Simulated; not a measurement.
## Run report: CH6B2Si, geometry relaxation (part 2 of 2)

The same run, continued: CH6B2Si, SMILES B=C[SiH2]B; RKS B3LYP-D4/def2-SVP. It belongs to a series of runs on one base structure; here: end point B relaxed.

Geometry of the input (Å):
```
B  -1.2091  1.5092  -0.0712
C  0.1148  1.3619  -0.4106
Si 0.9549  -0.3409  -0.1857
B  1.5588  -0.9125  -1.9461
H  -2.3156  1.5396  0.2369
H  0.8177  2.0734  -0.8077
H  -0.0437  -1.2004  0.4937
H  1.9930  -0.1509  0.8560
H  0.8702  -1.5315  -2.6616
H  2.6105  -0.6138  -2.3629
```

## Trajectory as extended XYZ, continued
```
10
Properties=species:S:1:pos:R:3:forces:R:3 step=5 energy=-10359.01142
B    -1.1419    1.4427   -0.1661    0.0628  -0.0328  -0.0083
C     0.2110    1.3590   -0.4224   -0.0860   0.1073   0.0114
Si    0.9583   -0.3317   -0.0635    0.0117  -0.0925  -0.0375
B     1.4977   -0.8789   -1.9219   -0.0118  -0.0222   0.0419
H    -2.2981    1.4349    0.0957    0.0286  -0.0163  -0.0095
H     0.8818    2.1315   -0.8067    0.0061  -0.0010  -0.0117
H    -0.0953   -1.2109    0.5345   -0.0069   0.0180   0.0057
H     2.0734   -0.2212    0.9280    0.0066   0.0056   0.0084
H     0.7638   -1.5530   -2.6044    0.0194   0.0259  -0.0033
H     2.5007   -0.4382   -2.4324   -0.0305   0.0081   0.0029
10
Properties=species:S:1:pos:R:3:forces:R:3 step=6 energy=-10359.01337
B    -1.1358    1.4354   -0.1675    0.1138  -0.0200  -0.0278
C     0.2181    1.3744   -0.4229   -0.0505   0.0477   0.0095
Si    0.9548   -0.3264   -0.0648   -0.0256  -0.0399  -0.0299
B     1.4916   -0.8794   -1.9209   -0.0050  -0.0072   0.0369
H    -2.2908    1.4007    0.0919    0.0006  -0.0138   0.0021
H     0.9007    2.1398   -0.8006   -0.0296  -0.0037  -0.0038
H    -0.1073   -1.1956    0.5331   -0.0032   0.0135   0.0046
H     2.0682   -0.2206    0.9281    0.0142   0.0008   0.0163
H     0.7603   -1.5570   -2.6011    0.0022   0.0121  -0.0108
H     2.4916   -0.4371   -2.4345   -0.0168   0.0107   0.0028
10
Properties=species:S:1:pos:R:3:forces:R:3 step=7 energy=-10359.01596
B    -1.1147    1.4151   -0.1781    0.0321  -0.0041  -0.0129
C     0.2400    1.3960   -0.4250    0.0263   0.0049  -0.0302
Si    0.9498   -0.3200   -0.0579   -0.0132  -0.0024  -0.0153
B     1.4753   -0.8754   -1.9148   -0.0041   0.0261   0.0052
H    -2.2695    1.3322    0.0759    0.0305  -0.0028   0.0022
H     0.9303    2.1528   -0.8073   -0.0622  -0.0355   0.0245
H    -0.1317   -1.1659    0.5405    0.0037   0.0170  -0.0028
H     2.0616   -0.2299    0.9395    0.0002  -0.0032   0.0080
H     0.7448   -1.5526   -2.5964   -0.0005   0.0046   0.0049
H     2.4655   -0.4182   -2.4354   -0.0128  -0.0046   0.0164
10
Properties=species:S:1:pos:R:3:forces:R:3 step=8 energy=-10359.01707
B    -1.1022    1.3999   -0.1655    0.0475   0.0021  -0.0225
C     0.2447    1.4020   -0.4488    0.0190  -0.0138  -0.0143
Si    0.9443   -0.3154   -0.0617   -0.0302   0.0304  -0.0055
B     1.4816   -0.8730   -1.9127   -0.0167   0.0223   0.0150
H    -2.2465    1.2962    0.1214    0.0046  -0.0038   0.0048
H     0.9274    2.1542   -0.8486   -0.0361  -0.0115   0.0134
H    -0.1611   -1.1377    0.5251    0.0043  -0.0156  -0.0018
H     2.0362   -0.2312    0.9575    0.0103  -0.0052   0.0004
H     0.7412   -1.5263   -2.6056   -0.0062  -0.0071  -0.0007
H     2.4858   -0.4343   -2.4201    0.0035   0.0023   0.0112
10
Properties=species:S:1:pos:R:3:forces:R:3 step=9 energy=-10359.01717
B    -1.0890    1.3888   -0.1695    0.0322   0.0100  -0.0150
C     0.2546    1.4098   -0.4661   -0.0718  -0.0337   0.0458
Si    0.9375   -0.3098   -0.0585    0.0265  -0.0169  -0.0199
B     1.4736   -0.8661   -1.9058    0.0045   0.0038   0.0011
H    -2.2278    1.2643    0.1328    0.0162   0.0013  -0.0054
H     0.9343    2.1615   -0.8668    0.0085  -0.0014  -0.0088
H    -0.1736   -1.1328    0.5176   -0.0075   0.0257   0.0107
H     2.0279   -0.2368    0.9635   -0.0075   0.0097   0.0106
H     0.7310   -1.5138   -2.6012   -0.0052  -0.0007  -0.0105
H     2.4829   -0.4308   -2.4051    0.0041   0.0023  -0.0087
10
Properties=species:S:1:pos:R:3:forces:R:3 step=10 energy=-10359.01771
B    -1.0900    1.3848   -0.1796    0.0080  -0.0028  -0.0006
C     0.2564    1.4001   -0.4595    0.0122   0.0212  -0.0161
Si    0.9450   -0.3157   -0.0519    0.0108  -0.0068  -0.0067
B     1.4696   -0.8624   -1.9058   -0.0052   0.0065   0.0099
H    -2.2310    1.2644    0.1109   -0.0143   0.0033   0.0020
H     0.9360    2.1519   -0.8631   -0.0107  -0.0155   0.0093
H    -0.1660   -1.1314    0.5338    0.0000  -0.0029   0.0033
H     2.0372   -0.2330    0.9670   -0.0005  -0.0012   0.0064
H     0.7153   -1.4948   -2.6031    0.0011  -0.0022  -0.0038
H     2.4790   -0.4297   -2.4078   -0.0013   0.0003  -0.0036
10
Properties=species:S:1:pos:R:3:forces:R:3 step=11 energy=-10359.01779
B    -1.0914    1.3859   -0.1850   -0.0053  -0.0013   0.0020
C     0.2566    1.3959   -0.4573    0.0193   0.0204  -0.0081
Si    0.9484   -0.3185   -0.0495   -0.0004  -0.0104   0.0048
B     1.4666   -0.8607   -1.9061    0.0075  -0.0031   0.0009
H    -2.2353    1.2723    0.0985   -0.0051   0.0007  -0.0003
H     0.9387    2.1491   -0.8543   -0.0101  -0.0125   0.0024
H    -0.1583   -1.1365    0.5413   -0.0024  -0.0020  -0.0043
H     2.0411   -0.2332    0.9689    0.0040   0.0019  -0.0036
H     0.7147   -1.4985   -2.6014   -0.0045   0.0022   0.0034
H     2.4704   -0.4215   -2.4140   -0.0030   0.0041   0.0029
10
Properties=species:S:1:pos:R:3:forces:R:3 step=12 energy=-10359.01780
B    -1.0917    1.3861   -0.1894   -0.0100  -0.0002   0.0018
C     0.2577    1.3912   -0.4561    0.0101   0.0081  -0.0073
Si    0.9508   -0.3219   -0.0460    0.0045  -0.0166   0.0160
B     1.4659   -0.8602   -1.9035   -0.0079   0.0218  -0.0201
H    -2.2375    1.2787    0.0890   -0.0006  -0.0012   0.0001
H     0.9402    2.1428   -0.8544   -0.0002  -0.0008  -0.0005
H    -0.1537   -1.1422    0.5454   -0.0007   0.0017  -0.0011
H     2.0455   -0.2336    0.9701    0.0000   0.0015  -0.0017
H     0.7110   -1.4954   -2.5982    0.0038  -0.0064   0.0054
H     2.4633   -0.4113   -2.4160    0.0010  -0.0078   0.0073
10
Properties=species:S:1:pos:R:3:forces:R:3 step=13 energy=-10359.01785
B    -1.0906    1.3850   -0.1904   -0.0087   0.0013   0.0012
C     0.2590    1.3902   -0.4559   -0.0029   0.0054  -0.0074
Si    0.9511   -0.3230   -0.0441    0.0056  -0.0074   0.0045
B     1.4637   -0.8563   -1.9036    0.0036  -0.0058  -0.0054
H    -2.2367    1.2774    0.0872    0.0018  -0.0011   0.0007
H     0.9412    2.1400   -0.8578    0.0048   0.0043   0.0010
H    -0.1547   -1.1425    0.5463    0.0030   0.0016   0.0011
H     2.0466   -0.2340    0.9711   -0.0027  -0.0022   0.0001
H     0.7095   -1.4937   -2.5969    0.0007   0.0035   0.0009
H     2.4624   -0.4090   -2.4149   -0.0051   0.0004   0.0034
```

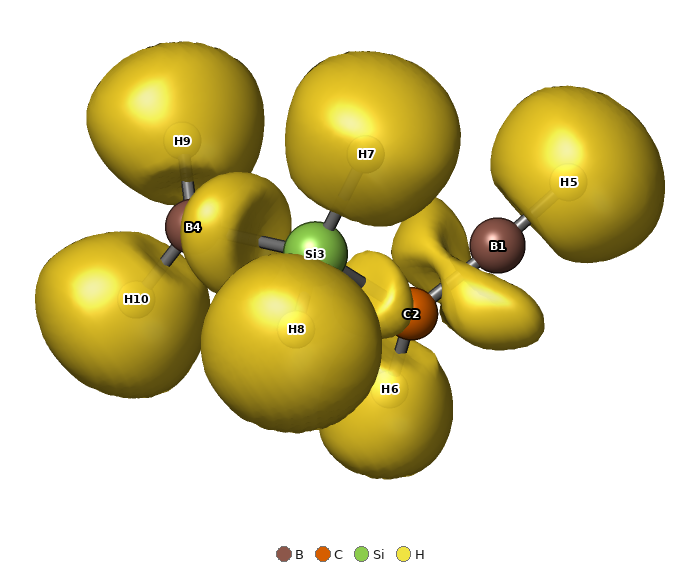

**Figure 1.** Isosurface of the electron localisation function at 0.8 (yellow), seen from the side. Core shells and regions of very low density are left out. Profiles from the grid: C–B (1.38 Å): the ELF peaks at about 0.90 between the atoms (a covalent bond).

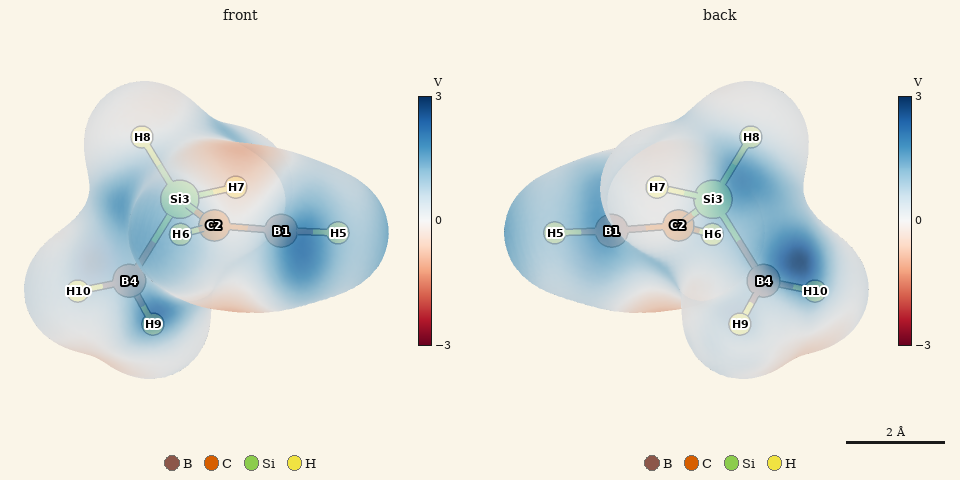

**Figure 2.** The molecular electrostatic potential painted on the density surface at 0.004 e/bohr³, seen at a tilt and from behind; red is negative and blue positive. A positive charge is drawn to the negative regions and a negative charge to the positive ones.

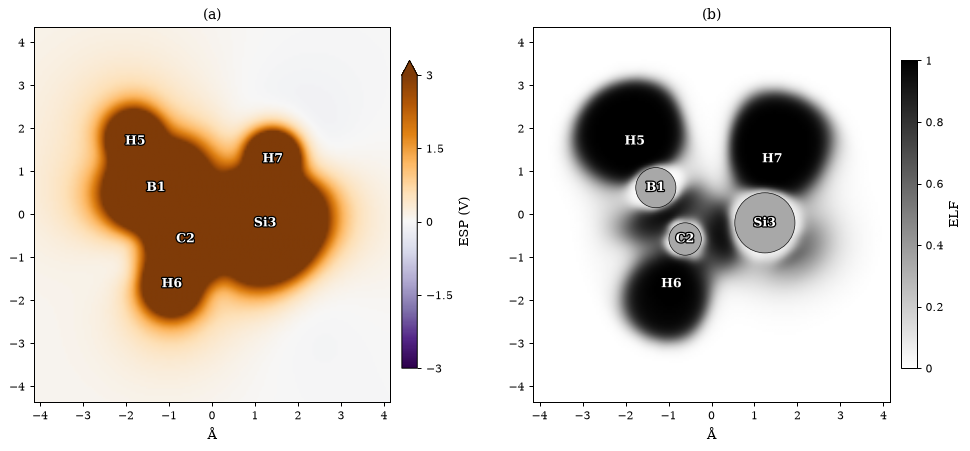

**Figure 3.** (a) molecular electrostatic potential; (b) electron localisation function on the plane of atoms B1, C2 and H6. Grey discs, where drawn, cover atomic cores. The section cuts through B, C, Si and H sites. C–Si (1.89 Å): the ELF peaks at about 0.95 between the atoms (a covalent bond). C–H (1.09 Å): the ELF climbs to about 1 towards the hydrogen, as it does in any bond to H; a covalent bond by its length. B–H (1.18 Å): the ELF climbs to about 1 towards the hydrogen; a covalent bond by its length. Si–H (1.50 Å): the ELF climbs to about 1 towards the hydrogen. The potential has no marked negative region in this plane.

Timing: the B3LYP-D4/def2-SVP relaxation behind this (10 atoms in its input) took 90 s (wall time) on one thread of AMD EPYC (Zen 3), with a peak memory of 0.18 GiB. Launch command: `dft run input.yaml --threads 1 --pin off --max-ram 2048MiB --backend cpu --events-out ev --progress --plain --runs-dir out`. The host was shared, and the program was a development build.
